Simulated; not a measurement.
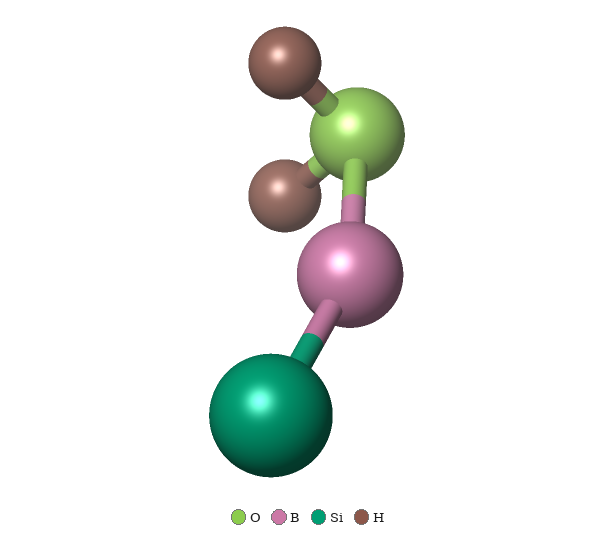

The species has charge −1 and is a spin singlet. Computed geometry: PBE0-D4/def2-TZVPD optimisation. No frequency run is at hand to confirm it as a minimum. Method: RHF-CCSD(T), frozen core/def2-TZVPPD.

What is the T1 diagnostic?

Answer. 0.023.

Cost: the CCSD(T)/def2-TZVPPD run behind this (5 atoms in its input) took 17 s of wall time on 2 threads of Arm Neoverse V2. The host was shared, and the program was a development build.
